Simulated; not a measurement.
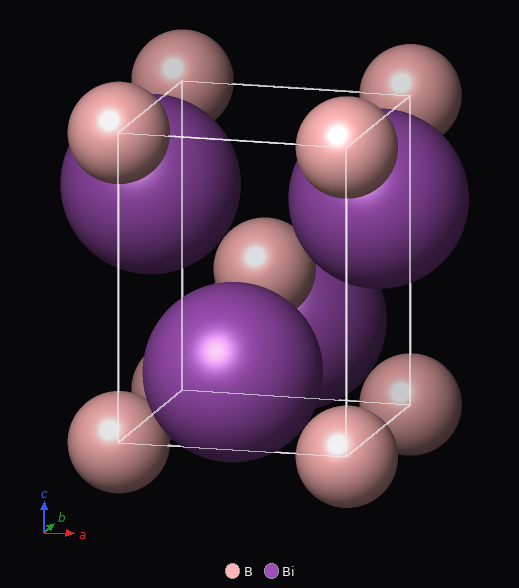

An orthographic space-filling view of the structure, slightly off an axis. The wireframe shows the conventional unit cell.

BiB, space group I-4m2 (No. 119), a = 3.882 Å, b = 3.882 Å, c = 5.210 Å, α = 90.00°, β = 90.00°, γ = 90.00°. The structure comes from a structure type filled with these elements by a generator (whether the compound takes this form wasn't checked). The cell was then strained or its atoms displaced on purpose. The program was used for an electronic-structure calculation on it.

This one geometry was computed with an electronic-structure code (DFT, plane waves, PAW) at three levels of theory: r2SCAN, HSE06 and PBE. It was relaxed with r2SCAN and then strained.

Q: Which level gives the highest pressure at this volume, and what does that say about its equilibrium volume?

A: Highest: PBE (5.9 GPa), which points to the largest equilibrium volume. Lowest, with the smallest volume: HSE06 (2.8 GPa). Levels within 0.5 GPa of each other can't be told apart.

Q: How does the band gap change with the level of theory?

A: PBE: a gap of 0.05 eV, indirect; r2SCAN: a gap of 0.14 eV, indirect; HSE06: a gap of 0.52 eV, indirect.

Q: Collect the results in a table.

A:
| level | cutoff (eV) | k-mesh of the run's cell | gap (eV) | pressure (GPa) |
| --- | --- | --- | --- | --- |
| r2SCAN | 500 | 8×8×8 | 0.14 | 4.7 |
| HSE06 | 420 | 6×6×6 | 0.52 | 2.8 |
| PBE | 420 | 8×8×8 | 0.05 | 5.9 |

Gaps are taken on the k-mesh, the band path or extra points of each run.

Wall time of the runs with 2 atoms in the input: PBE single point, 1.2 s; r2SCAN single point, 2.6 s; HSE06 single point, 26 s. They ran on 4 threads (processor not recorded). Each time covers all that its run computed. The program was a development build.
